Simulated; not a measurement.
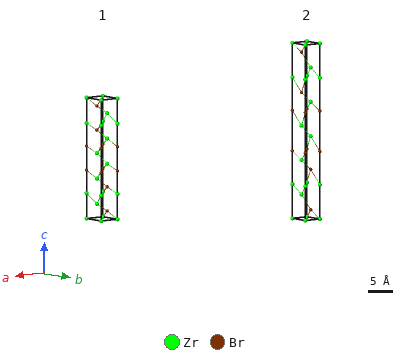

Two geometries of crystalline Zr3Br2 (built on the tetradymite_166 type) (coarse preliminary run), drawn at one scale. One is the start of a relaxation, the other its converged end. A ball-and-stick model of the conventional cell (3 times the calculation's cell), seen from a free direction. Lengths and directions refer to the drawn axes.

Level of theory: DFT PBE, scalar-relativistic, plane waves, PAW. Settings: plane-wave cutoff 420 eV; k-point mesh 6 × 6 × 6; occupations gaussian; smearing width 0.1 eV; no spin polarisation; cell and atoms relaxed; force threshold 0.04 eV/Å; at most 70 steps.

Which of the two is the end point?

Structure 2 is the relaxed one. Case: anti-tetradymite type (R-3m, No. 166). The largest moves relative to the cell, 0.57 Å, are those of Br atoms. By element the largest moves are Br 0.57 Å, Zr 0.52 Å. The volume changes by +15.3 %, with a = b 3.793 → 3.381 Å (−10.9 %), c 26.377 → 38.298 Å (+45.2 %). Among the contacts that change: Br–Zr 2.659 → 3.823 Å, Zr–Zr 3.793 → 3.381 Å, Zr–Zr 3.147 → 2.966 Å, Br–Zr 2.809 → 2.780 Å. Bond angles that change, for instance: Zr–Br–Zr 85.0° → 74.9°, Br–Zr–Br 95.0° → 105.1°, Br–Zr–Br 85.0° → 74.9°. The space group stays R-3m (No. 166). The energy falls by 399 meV per atom in 13 accepted moves (16 points after the start). Largest force component: 0.87 eV/Å at the start, 0.036 eV/Å at the end. The pressure goes from 2.17 to −0.07 GPa. The line search rejected the trial step at point 7 of the run. At 2 points the geometry stayed and the basis and grid were re-selected for the new cell (energy shift of 18.2 meV per atom at most each time).

Run time: the PBE cell relaxation behind this (5 atoms in its input) took 1.8 min on one thread of Intel Xeon Platinum 8488C (Sapphire Rapids), with a peak memory of 0.46 GiB. The command was `dft run input.yaml --threads 1 --pin off --max-ram 2560MiB --backend cpu --events-out ev --progress --plain --runs-dir out`. The host was shared with other jobs. The program was a development build.
